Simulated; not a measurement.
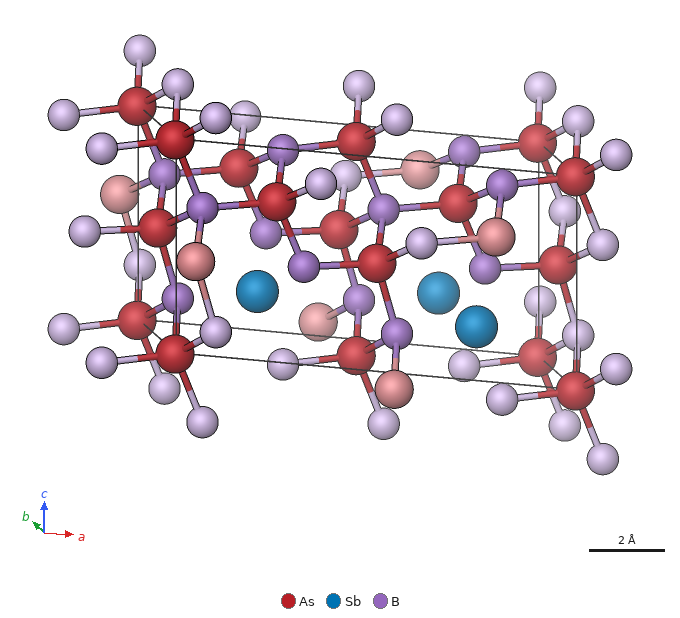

The structure as given in the input (ball-and-stick view of the cell 2 times as large as that of the calculation, set on its symmetry axes, seen slightly off an axis; neighbours outside the cell are drawn fainter).

SbB4As3: single-point calculation

SbB4As3 (Cm, 8 atoms in the cell), computed with DFT, HSE06, plane waves, PAW (unnamed code).

The structure was built on a prototype by a generator; it need not be a known phase. The run did not end well. The geometry comes from this level: r2SCAN.

### Input
```yaml
crystal:
  lattice:
    - [5.7469910548, -1.7330715003, 0.0014151256]
    - [5.7469910548, 1.7330715003, 0.0014151256]
    - [-1.0434520143, 0.0, 5.9224065676]
  atoms:
    - { symbol: As, position: [0.0029918804, 0.0029918804, 0.0059224232] }
    - { symbol: As, position: [0.4988473616, 0.4988473616, 0.4952112306] }
    - { symbol: As, position: [0.7488079722, 0.7488079722, 0.2510229634] }
    - { symbol: Sb, position: [0.2497765591, 0.2497765591, 0.7488025268] }
    - { symbol: B, position: [0.4485072423, 0.4485072423, 0.8159509986] }
    - { symbol: B, position: [0.9343434725, 0.9343434725, 0.3122678133] }
    - { symbol: B, position: [0.1857872508, 0.1857872508, 0.0780471697] }
    - { symbol: B, position: [0.6809382611, 0.6809382611, 0.5427748743] }
kpoints:
  mp_grid: { grid: [4, 4, 4] }
  band_path:
    path:
      - [0.0, 0.0, 0.0]
      - [-0.2734385406, 0.2734385406, 0.0]
      - [0.2734385406, 0.7265614594, 0.0]
      - [0.5, 0.5, 0.0]
      - [0.5, 0.5, -0.5]
      - [0.2656761871, 0.7343238129, -0.5]
      - [-0.2656761871, 0.2656761871, -0.5]
      - [0.0, 0.0, -0.5]
      - [0.0, 0.5, -0.5]
      - [0.375, 0.375, -0.25]
    npoints: 1
hamiltonian:
  xc: hse06
scf:
  occupations: { method: fixed }
  n_extra_bands: 6
output:
  forces: true
  stress: true
  eigenvalues: true
```

Hardware: 4 threads of Intel Xeon @ 2.50GHz (Skylake/Cascade Lake), 189 GiB of memory available, shared host.

Run as:
```bash
dft run input.yaml --threads 4 --pin off --max-ram 6451MiB --backend cpu --events-out ev --progress --plain --runs-dir out
```

### Log
```
Warning: output.stress: scf.convergence.dr2_threshold = 1e-7 eV (the SCF's general default) is looser than the 8e-10 eV advised for a printed stress (1e-10 eV for each atom of the cell: 8). What an SCF threshold leaves in a stress goes as its square root, and in the free energy as the threshold itself, and one threshold admits the most on a small cell: of the crystals measured, under no hybrid functional and no lock of the moments, on runs that ended without the residual-converged pass, on stresses that held no estimate of that error, the worst erred by over 100 MPa in a component at 1e-7 eV an atom and by under 5 at 1e-10. Set scf.convergence.dr2_threshold to 8e-10 eV or tighter. The threshold is an SCF's pass mark: one that does not reach it within its budget of iterations ends unconverged, or closes short of it on a stop that the run arms, and scf.convergence.dr2_threshold's page says what that costs each kind of run
Warning: output.stress: scf.exx.energy_threshold = 1e-6 eV is looser than the 8e-8 eV advised for a stress under a hybrid functional (1e-8 eV for each atom of the cell: 8). Every SCF of the exchange loop can meet its threshold on dr2 while the loop round them stops early: no threshold on dr2 bounds what that leaves in the stress. Set scf.exx.energy_threshold to 8e-8 eV or tighter. The threshold is the loop's pass mark: a loop that does not reach it within its budget of cycles ends unconverged, and scf.exx.energy_threshold's page has the law
scf.n_extra_bands = 6 over 36 filled bands (N_el = 72.0): the run solves 42 bands
Engine: dft, x86_64-unknown-linux-gnu
Pseudopotentials: kind: paw
Pseudopotential: As, paw, valence charge 15, recommended cutoff 420 eV (normal), As.paw
Pseudopotential: Sb, paw, valence charge 15, recommended cutoff 420 eV (normal), Sb.paw
Pseudopotential: B, paw, valence charge 3, recommended cutoff 420 eV (normal), B.paw
Functional definition: HSE06
  parameter a = 0.25
  parameter omega = 0.11/bohr
  exchange = pbe_x - a*pbe_x_sr(omega) + a*exact_x_sr(omega)
  correlation = pbe_c
davidson cushion auto → on  (no smearing: the cushion is to keep the highest requested band from converging to the state above it; pin scf.eigensolver.cushion to override)
Crystal: 8 atoms, lattice volume = 117.979 Å³
Basis set: ecut = 420 eV, 2287 PW (Γ), exchange–correlation on 90×90×90 points (8 copies of the dense FFT grid, shifted against one another)
Bands: 42, of which v1, the nominal top of the filled ones, is band 36 counted from 1 (35 counted from 0)
Symmetry: 2 space group operations
Space group: Cm (ITA 8), of the structure as read, at distance tolerance 4.9e-5 Å
k-points: 24 of 64 (time reversal used)
Non-local potential: As, projectors of the file, l = 0: 2, l = 1: 2, l = 2: 3, l = 3: 1
Non-local potential: Sb, projectors of the file, l = 0: 2, l = 1: 2, l = 2: 2, l = 3: 2
Non-local potential: B, projectors of the file, l = 0: 2, l = 1: 2, l = 2: 1
PAW form: soft (Blöchl's): semilocal exchange-correlation on the pseudo side does not see the compensation charge
PAW frozen core: As, regenerated for the run's functional, and the local potential with it (the file was generated under x = pbe(κ = 0.804, μ = 0.2195149727645171), c = pbe(β = 0.06672455060314922))
PAW frozen core: Sb, regenerated for the run's functional, and the local potential with it (the file was generated under x = pbe(κ = 0.804, μ = 0.2195149727645171), c = pbe(β = 0.06672455060314922))
PAW frozen core: B, regenerated for the run's functional, and the local potential with it (the file was generated under x = pbe(κ = 0.804, μ = 0.2195149727645171), c = pbe(β = 0.06672455060314922))
PAW one-centre angular grid: As, 590 points (default); XC on 64 Gauss nodes
PAW one-centre angular grid: Sb, 590 points (default); XC on 64 Gauss nodes
PAW one-centre angular grid: B, 110 points (default); XC on 64 Gauss nodes
Initial density: superposition of atomic densities (neutral atoms: chi_scale 0, normalization atom), corrected by the library's trained network
Initial wavefunctions: pseudopotential atomic-orbital guess
Functional: x = pbe(κ = 0.804, μ = 0.2195149727645171), c = pbe(β = 0.06672455060314922), warm-up for x = pbe(κ = 0.804, μ = 0.2195149727645171) + 0.25 (exact − pbe) at short range (hse, ω = 0.20786987370883472 Å⁻¹), c = pbe(β = 0.06672455060314922); HSE06 as pw.x's `hse` composes it (authors' and Libxc's form: `xc: wpbeh`)
SCF iter   1: F=—  HF=-21675.519046 eV  |F-HF|=—  |Δ(HF+E_count)|=         —  Δρ=2.16e-3  dr2=1.08e-2  ethr=1.77e-3  ⟨swp⟩=7.7  Hψ=4310  notcnv=0
preconditioner: auto → none  [insulator: Δε(μ)=1.067 eV  Ē_g=9.612 eV  n_scr=32 (ndim 8)  ℏωp=19.3 eV  f_vac=0.001]
SCF iter   2: F=—  HF=-21675.518676 eV  |F-HF|=—  |Δ(HF+E_count)|=   3.70e-4  Δρ=1.41e-3  dr2=5.40e-3  ethr=1.50e-5  ⟨swp⟩=5.0  Hψ=3025  notcnv=0  defer=2
iter 3 solved again at ethr=5.12e-7 eV; its pass at ethr=7.50e-6 eV (dr2=3.68e-4 eV) is discarded
SCF iter   3: F=—  HF=-21675.517639 eV  |F-HF|=—  |Δ(HF+E_count)|=   1.04e-3  Δρ=6.65e-4  dr2=3.69e-4  ethr=5.12e-7  ⟨swp⟩=3.6  Hψ=4964  notcnv=0  defer=1
SCF iter   4: F=-21675.517732 eV  HF=-21675.517738 eV  |F-HF|=5.93e-6  |Δ(HF+E_count)|=   9.95e-5  Δρ=2.45e-4  dr2=5.96e-5  ethr=5.12e-7  ⟨swp⟩=3.2  Hψ=2525  notcnv=0
SCF 1 stopped early in 4 iterations: F = -21675.517732 eV  dr2 = 5.96e-5
  greatest PAW one-centre occupation: 0.999 electrons in one spin orbital (limit 2), on the As atom at site 2 (counted from 0), in its partial waves of l = 2
Initial density: handed on by an earlier stage of this run
Initial wavefunctions: those handed on with the density
Functional: x = pbe(κ = 0.804, μ = 0.2195149727645171) + 0.25 (exact − pbe) at short range (hse, ω = 0.20786987370883472 Å⁻¹), c = pbe(β = 0.06672455060314922); HSE06 as pw.x's `hse` composes it (authors' and Libxc's form: `xc: wpbeh`)
Exchange kernel: α = 0.2500, screened, ω = 0.2079 Å⁻¹, Wigner–Seitz truncation, v(0) = 1036.0093 eV·Å³, q-mesh 4×4×4, nearest image of the exchange supercell L = 13.86 Å, pair-density grid 27×27×27, without the augmentation charges, whose exchange is taken in its separable form by FFT convolution over the k-point mesh (sized by the pseudopotential files, 24×40×40 at the most), smooth part of the exact exchange by density-matrix convolution
Frozen-core exchange: fock
SCF iter   1: F=—  HF=-21684.156570 eV  |F-HF|=—  |Δ(HF+E_count)|=         —  Δρ=6.12e-3  dr2=2.55e-2  ethr=8.28e-7  ⟨swp⟩=8.5  Hψ=5708  notcnv=0
preconditioner: auto → none  [insulator: Δε(μ)=1.598 eV  Ē_g=11.035 eV  n_scr=32 (ndim 8)  ℏωp=19.3 eV  f_vac=0.001]
SCF iter   2: F=—  HF=-21684.132169 eV  |F-HF|=—  |Δ(HF+E_count)|=   2.44e-2  Δρ=2.70e-3  dr2=6.42e-3  ethr=8.28e-7  ⟨swp⟩=4.2  Hψ=4135  notcnv=0
SCF iter   3: F=—  HF=-21684.130982 eV  |F-HF|=—  |Δ(HF+E_count)|=   1.19e-3  Δρ=1.15e-3  dr2=1.77e-3  ethr=8.28e-7  ⟨swp⟩=3.5  Hψ=2781  notcnv=0
SCF iter   4: F=—  HF=-21684.148301 eV  |F-HF|=—  |Δ(HF+E_count)|=   1.73e-2  Δρ=7.31e-4  dr2=3.10e-4  ethr=8.09e-7  ⟨swp⟩=4.8  Hψ=4104  notcnv=0
SCF iter   5: F=—  HF=-21684.148148 eV  |F-HF|=—  |Δ(HF+E_count)|=   1.53e-4  Δρ=9.91e-5  dr2=4.31e-5  ethr=4.16e-7  ⟨swp⟩=3.0  Hψ=2904  notcnv=0
SCF iter   6: F=—  HF=-21684.148140 eV  |F-HF|=—  |Δ(HF+E_count)|=   7.66e-6  Δρ=4.80e-5  dr2=3.53e-5  ethr=4.47e-8  ⟨swp⟩=3.3  Hψ=2584  notcnv=0
SCF iter   7: F=—  HF=-21684.148433 eV  |F-HF|=—  |Δ(HF+E_count)|=   2.93e-4  Δρ=9.34e-5  dr2=9.34e-6  ethr=7.02e-9  ⟨swp⟩=5.3  Hψ=4158  notcnv=0  defer=1
SCF iter   8: F=-21684.148430 eV  HF=-21684.148430 eV  |F-HF|=6.20e-7  |Δ(HF+E_count)|=   2.76e-6  Δρ=2.98e-5  dr2=1.42e-6  ethr=7.02e-9  ⟨swp⟩=3.0  Hψ=2520  notcnv=0
SCF 2 stopped early in 8 iterations: F = -21684.148430 eV  dr2 = 1.42e-6
  Residual-converged pass: ⟨swp⟩=3.1  Hψ=2953  notcnv=0  max |occ|·‖R‖ = 6.7e-6 eV (tolerance 6.7e-6 eV)  dr2=1.40e-6  dr2_onsite=9.48e-8  max |Δocc| = 0.0e0
hybrid outer 1: dexx = +2.016e-2 eV, tail = 1.45e-4 eV
Exchange kernel: α = 0.2500, screened, ω = 0.2079 Å⁻¹, Wigner–Seitz truncation, v(0) = 1036.0093 eV·Å³, q-mesh 4×4×4, nearest image of the exchange supercell L = 13.86 Å, pair-density grid 27×27×27, without the augmentation charges, whose exchange is taken in its separable form by FFT convolution over the k-point mesh (sized by the pseudopotential files, 24×40×40 at the most), smooth part of the exact exchange by density-matrix convolution
Frozen-core exchange: fock
SCF iter   1: F=—  HF=-21684.148919 eV  |F-HF|=—  |Δ(HF+E_count)|=         —  Δρ=4.63e-5  dr2=1.50e-6  ethr=1.01e-6  ⟨swp⟩=3.0  Hψ=2279  notcnv=0
preconditioner: auto → none  [insulator: Δε(μ)=1.634 eV  Ē_g=11.046 eV  n_scr=32 (ndim 8)  ℏωp=19.3 eV  f_vac=0.002]
SCF iter   2: F=—  HF=-21684.148920 eV  |F-HF|=—  |Δ(HF+E_count)|=   1.79e-6  Δρ=1.56e-5  dr2=2.98e-7  ethr=1.86e-9  ⟨swp⟩=4.2  Hψ=4009  notcnv=0
SCF iter   3: F=—  HF=-21684.148920 eV  |F-HF|=—  |Δ(HF+E_count)|=   1.15e-7  Δρ=8.43e-6  dr2=1.56e-7  ethr=1.91e-10  ⟨swp⟩=3.0  Hψ=2803  notcnv=0
SCF iter   4: F=—  HF=-21684.148921 eV  |F-HF|=—  |Δ(HF+E_count)|=   8.80e-7  Δρ=6.18e-6  dr2=7.17e-8  ethr=4.48e-11  ⟨swp⟩=6.0  Hψ=4082  notcnv=0  defer=1
SCF iter   5: F=—  HF=-21684.148921 eV  |F-HF|=—  |Δ(HF+E_count)|=   2.09e-8  Δρ=1.15e-6  dr2=6.18e-9  ethr=4.48e-11  ⟨swp⟩=4.0  Hψ=2851  notcnv=0
SCF iter   6: F=-21684.148921 eV  HF=-21684.148921 eV  |F-HF|=1.53e-9  |Δ(HF+E_count)|=   1.93e-8  Δρ=8.67e-7  dr2=1.07e-9  ethr=5.51e-12  ⟨swp⟩=6.5  Hψ=3222  notcnv=0  defer=12
SCF 3 converged in 6 iterations: F = -21684.148921 eV  dr2 = 1.07e-9
  Residual-converged pass: ⟨swp⟩=3.0  Hψ=2268  notcnv=0  max |occ|·‖R‖ = 8.5e-7 eV (tolerance 8.9e-7 eV)  dr2=1.08e-9  dr2_onsite=1.60e-9  max |Δocc| = 0.0e0
```

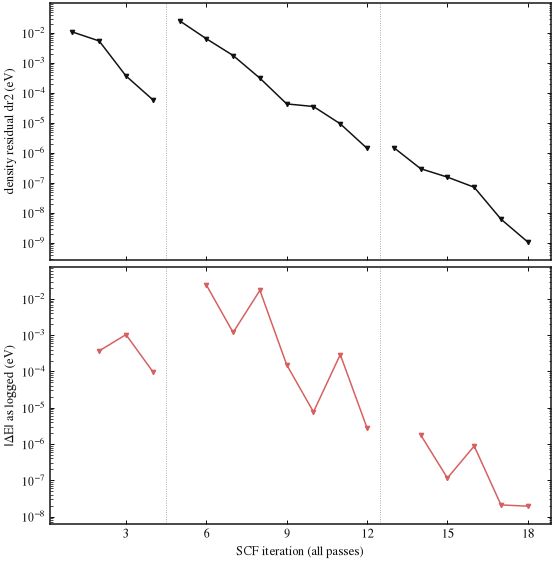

Convergence of the self-consistent field: density residual dr2 and size of the energy change against the SCF iteration. The run starts with a semilocal functional; after that each stretch between dotted lines is one SCF of the hybrid functional between two exact rebuilds of the exchange operator by the outer loop. Early passes are stopped at a loose threshold. The passes take 4, 8 and 6 iterations.

```
hybrid outer 2: dexx = +1.152e-6 eV, tail = 4.75e-8 eV, Δε = 1.42e-3 eV (about 5.08e-5 eV left of the loop's levels), ΔF = 1.69e-3 eV/Å (tail 5.96e-4)
NSCF: frozen V_eff on 10 k-points
```

### Outcome

| quantity | value |
| --- | --- |
| outcome | stopped at the time limit |
| space group (tolerance 0.01 Å) | Cm (8) |
| wall time | 16 min (CPU time 28 min) |
| peak memory | 3 GiB |

### Diagnosis

The run was cut off by its time limit, so the output is incomplete. Warnings of the run: the exchange loop's threshold is looser than advised for the stress; the SCF threshold is looser than advised for the printed stress.
